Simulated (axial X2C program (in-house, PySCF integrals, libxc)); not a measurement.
**AtS⁺: relativistic diatomic calculation**

AtS⁺, single determinant with Ω = 0. Computed at this level: HF, two-component X2C with atomic mean-field Coulomb and Gaunt terms, At dyall-cv3z, S dyall-av3z (cores contracted) (axial X2C program (in-house, PySCF integrals, libxc)).

## The input
```
{"zs": [85, 16], "q": 1, "bas": ["dyall-cv3z", "dyall-av3z"], "levels": ["PBE0", "HF", "M06"], "cc": true, "r0": 2.5, "thr": -1.0, "nmax": 90, "npts": 10, "nst": 2, "ntry": 6}
```

The line is the task of a batch: nuclear charges, charge, bases, the levels to run, a first guess of the distance and further settings. This report covers HF with spin-orbit coupling. The log is that of the reference distance 2.323 Å.

Hardware: 1 CPU thread, shared host.

The run was one of a batch that the task file lists, launched with:
```bash
python <driver script> task.json out
```

## Log
```
two-component X2C + atomic mean field  HF
basis functions 210  fitting functions 1136  grid points 5081
iter        total energy     max residual
   1     -23276.600777652     1.04e+00
   2     -23276.637252846     6.66e-03
   3     -23276.638112754     4.58e-03
   4     -23276.638348437     1.48e-03
   5     -23276.638464515     9.18e-04
   6     -23276.638520957     4.89e-04
   7     -23276.638563603     3.41e-04
   8     -23276.638594535     1.39e-04
   9     -23276.638601149     4.24e-05
  10     -23276.638601771     2.67e-05
  11     -23276.638601859     1.39e-05
  12     -23276.638601882     5.76e-06
  13     -23276.638601886     1.58e-06
  14     -23276.638601886     2.95e-07
converged
one-electron -32346.86368454  Coulomb 9223.16765906  exact exchange -439.71816740  xc functional 0.00000000  nuclear repulsion 309.80671840  atomic mean-field constant -23.03112740
correlated 12  virtual 232  natural virtual 90  E(MP2) -0.296274688  MP2 remainder -0.010200774
iter   CCSD correlation   residual
   1     -0.294237088   1.64e-01
   2     -0.305096136   7.39e-02
   3     -0.308898541   3.53e-02
   4     -0.309050951   1.39e-02
   5     -0.309101730   7.30e-03
   6     -0.309106025   3.02e-03
   7     -0.309110308   1.02e-03
   8     -0.309119193   4.02e-04
   9     -0.309113052   1.82e-04
  10     -0.309114587   8.34e-05
  11     -0.309113006   3.68e-05
  12     -0.309113661   1.89e-05
  13     -0.309113620   7.44e-06
  14     -0.309113593   3.53e-06
  15     -0.309113636   1.47e-06
  16     -0.309113643   4.96e-07
(T) -0.018594348194820035  T1 0.0298  D1 0.0644  max T2 0.165
```

## The points of the curve

```tsv
R (Å)	E (hartree)	dipole (D; origin at the first atom, positive when the second is positive)	highest filled (eV)	lowest empty (eV)
2.021	−23276.594087	0.99	−15.87	−7.10
2.114	−23276.622429	1.15	−16.09	−7.30
2.184	−23276.633600	1.32	−16.25	−7.45
2.253	−23276.638448	1.54	−16.40	−7.59
2.323	−23276.638602	1.80	−16.38	−7.71
2.404	−23276.634609	2.18	−16.06	−7.82
2.486	−23276.627848	2.67	−15.78	−7.89
2.590	−23276.617929	3.41	−15.52	−7.86
2.718	−23276.607782	4.08	−15.36	−7.67
2.904	−23276.597923	4.32	−15.36	−7.28
```

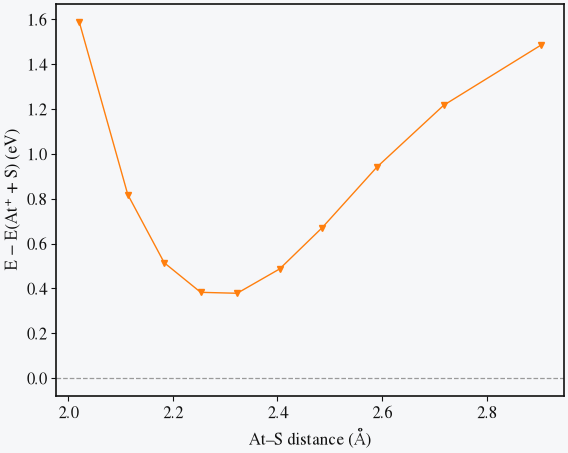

Fig. 1: Energy at 10 bond lengths, for one set of occupations held fixed; the line joins the points. A polynomial of degree 6 through 9 points gives rₑ = 2.290 Å, ωₑ = 468.0 cm⁻¹, ωₑxₑ = 2.3 cm⁻¹ and Bₑ = 0.1159 cm⁻¹. The whole curve lies above At⁺ + S, so the molecule isn't bound against them at this level.

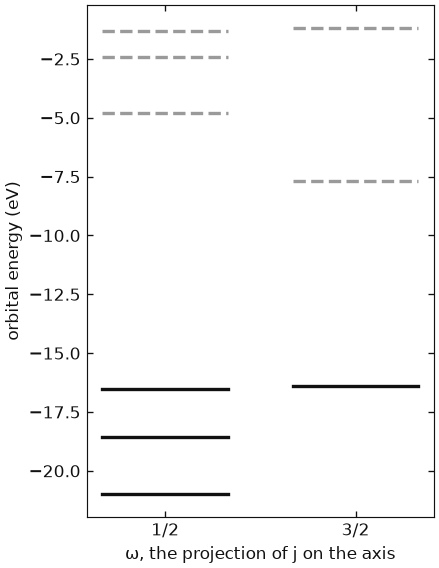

Fig. 2: Orbital energies near the frontier at 2.32 Å, filled (solid) and empty (dashed); the Kramers partners at −ω are degenerate and not drawn. The highest filled spinor (3/2; 51 % At p, 41 % S p) lies at −16.38 eV, the lowest empty one (3/2; 53 % S p, 37 % At p) at −7.71 eV.

## Summary

- outcome: converged
- bond length rₑ: 2.290 Å
- ωₑ: 468.0 cm⁻¹
- energy at the minimum: −23276.63904 hartree
- depth below the fragments: −0.37 eV
- wall time: 4.8 s

## Notes

Hartree–Fock lacks correlation, so it usually binds too weakly.
